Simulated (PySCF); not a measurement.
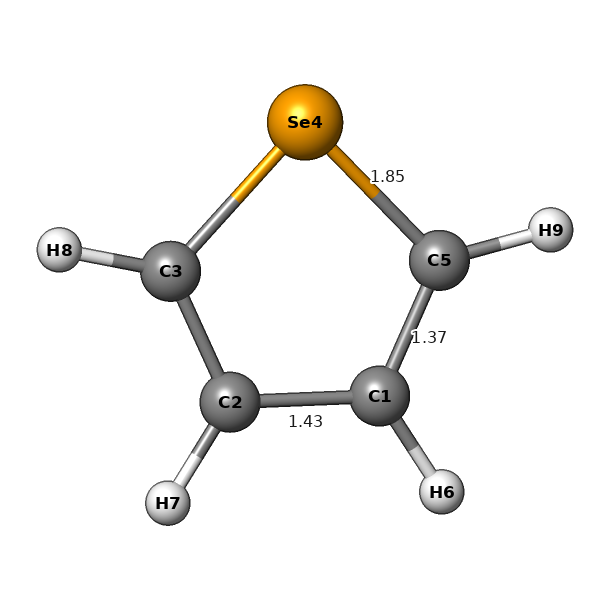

The numbers beside the sticks are distances in Å. Sticks don't show bond order. The geometry was computed by an optimisation with PBE0-D3(BJ)/def2-SVP. No frequency run is at hand to confirm it as a minimum.

Assign a bond order to each marked bond.

C1–C2 aromatic; C1–C5 aromatic; Se4–C5 aromatic.

Write the SMILES.

c1cc[se]c1

The PBE0-D3(BJ)/def2-SVP geometry optimisation behind this (9 atoms in its input) needed 36 s of wall time on one thread (processor not recorded).
